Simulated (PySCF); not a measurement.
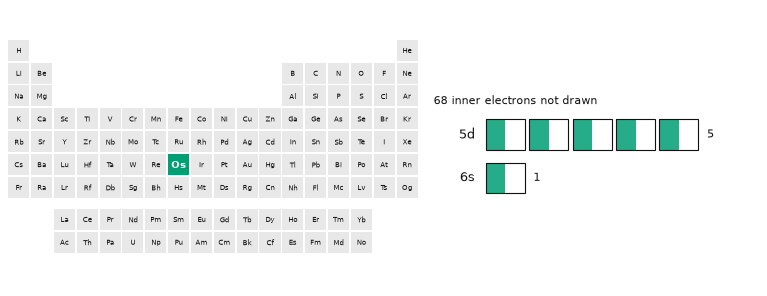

**Figure 1.** Left, the place of osmium in the periodic table; right, the outer shells of the nominal configuration: a box for each of the 2l + 1 orbitals, shaded by the share of the shell that is filled, with the electron count at the right.

# Atomic calculation for Os²⁺

System: Os²⁺, configuration 1s2 2s2 2p6 3s2 3p6 3d10 4s2 4p6 4d10 4f14 5s2 5p6 5d5 6s1, multiplicity 7.
Method: unrestricted B97-3, ANO-RCC-VTZP, spin-free X2C-1e, Gaussian nucleus (PySCF).

**The input**
```python
from pyscf import gto, scf, dft, mp, cc
import basis_set_exchange as bse
mol = gto.M(atom="Os 0 0 0", charge=2, spin=6, symmetry="D2h",
            basis=gto.basis.parse(bse.get_basis("ANO-RCC-VTZP", elements=["Os"], fmt="nwchem")),
            nucmod="G")
mf = dft.UKS(mol, xc="HYB_GGA_XC_B97_3").sfx2c1e()
mf.irrep_nelec = {'Ag': (12, 9), 'B1g': (3, 2), 'B2g': (3, 2), 'B3g': (3, 2), 'Au': (1, 1), 'B1u': (6, 6), 'B2u': (6, 6), 'B3u': (6, 6)}
mf.kernel()
```

The script is an equivalent of what the driver set up; the driver started from orbitals of its own, so the log can be shorter than this script's would be, and it computed the properties (radii, ⟨L²⟩, response) afterwards. It held the occupations shell by shell, which the script's counts by irreducible representation don't always enforce.

**The program's output (extracts)**
```
damping factor = 0
level_shift factor = 0
DIIS = <class 'pyscf.scf.diis.CDIIS'>
diis_start_cycle = 1
diis_space = 10
diis_damp = 0
SCF conv_tol = 1e-09
SCF conv_tol_grad = None
number electrons alpha = 40  beta = 34
XC functionals = HYB_GGA_XC_B97_3
    T. W. Keal and D. J. Tozer.,  J. Chem. Phys. 123, 121103 (2005)
cycle= 1 E= -17253.4691639852  delta_E= -0.0127  |g|= 0.175  |ddm|= 0.0942
cycle= 2 E= -17253.4682202866  delta_E= 0.000944  |g|= 0.212  |ddm|= 0.0363
cycle= 3 E= -17253.4708365204  delta_E= -0.00262  |g|= 0.00658  |ddm|= 0.023
cycle= 4 E= -17253.470841457  delta_E= -4.94e-06  |g|= 0.000506  |ddm|= 0.00185
cycle= 5 E= -17253.4708415222  delta_E= -6.52e-08  |g|= 2.54e-05  |ddm|= 0.000244
cycle= 6 E= -17253.4708415223  delta_E= -1.02e-10  |g|= 1.14e-06  |ddm|= 8.59e-06
converged SCF energy = -17253.4708415223  <S^2> = 12.001499  2S+1 = 7.0004282
```

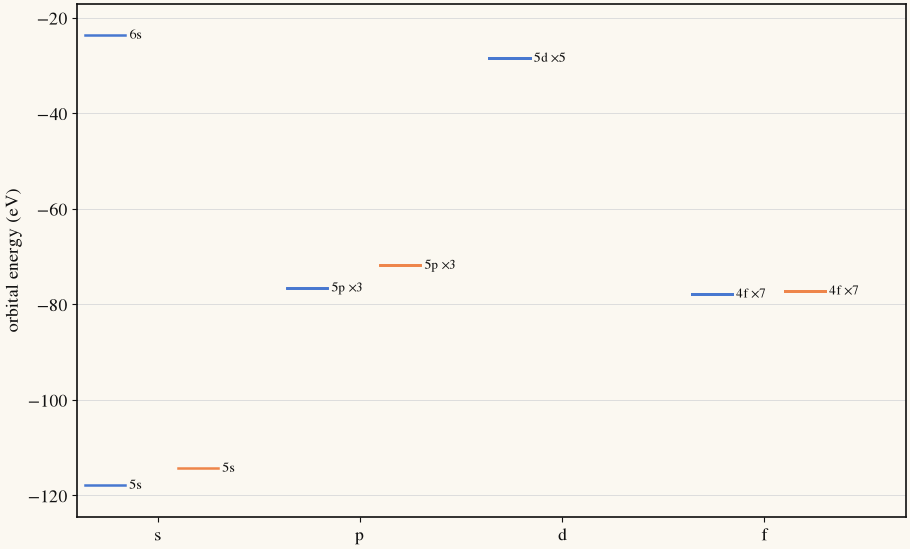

**Figure 2.** Orbital energies of the mean field, from the top down to −117.9 eV, by angular momentum, α spin at the left of each column and β at the right; ×n counts the orbitals under one label. The highest filled orbital is 6s α at −23.7 eV, the lowest empty one d β at −20.9 eV.

**Key numbers**

| quantity | value |
| --- | --- |
| outcome | converged |
| total energy | −17253.4708 hartree |
| ⟨S²⟩ | 12.001 |
| SCF iterations | 6 |
| hardware | 1 CPU thread, shared host |
| CPU time | 2.1 s (integrals apart) |

**Remarks**

This is not the ground configuration of the species.
